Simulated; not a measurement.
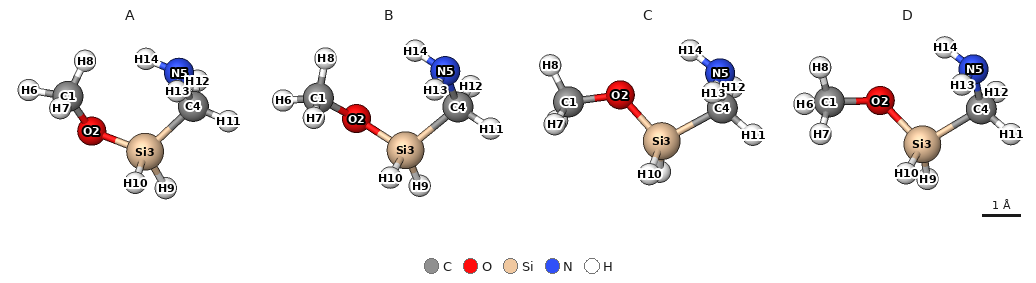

4 geometries from one relaxation of C2H9NOSi, in shuffled order. The picture is a ball-and-stick view, seen at a tilt.

The run was meant to prepare an end point of a later path (torsion) calculation, from a guessed geometry; whether the relaxed structure still is that end point isn't judged here.

The calculation used RKS r2SCAN-D4/def2-SVP. (no spin polarisation; force threshold 0.015 eV/Å; at most 40 steps)

**Order the frames from highest to lowest energy.**

A, B, D, C. They are steps 0, 11, 21, 34, at +59.2 kJ/mol, +7.93 kJ/mol, +5.47 kJ/mol relative to the last. After 31 accepted moves (34 points after the start) the energy has fallen by 59.2 kJ/mol. Largest force component: 4 eV/Å at the start, 0.01 eV/Å at the end. The line search rejected the trial steps at points 13, 24, 31 of the run, counted from 0. The forces were under the threshold at step 30 (counted from 0), but the run went on from there. The atom that moves furthest after the best rigid fit is H8 (1.43 Å). By element the largest moves are H 1.43 Å, O 1.22 Å, N 0.62 Å, C 0.51 Å, Si 0.33 Å. Near-neighbour distances that change, for instance: C4–H11 1.037 → 1.105 Å, Si3–C4 1.833 → 1.884 Å, C1–H6 1.157 → 1.107 Å, C1–O2 1.360 → 1.408 Å. Bond angles that change, for instance: O2–Si3–C4 118.4° → 103.5°, C1–O2–Si3 116.5° → 124.2°, C4–Si3–H9 108.8° → 114.7°. Among other motions, groups turn about O2–Si3 by about 120°, C1–O2 by about 110°. The run took 2.7 min on 2 threads of Arm Neoverse V1, on a shared host, peak memory 0.18 GiB.
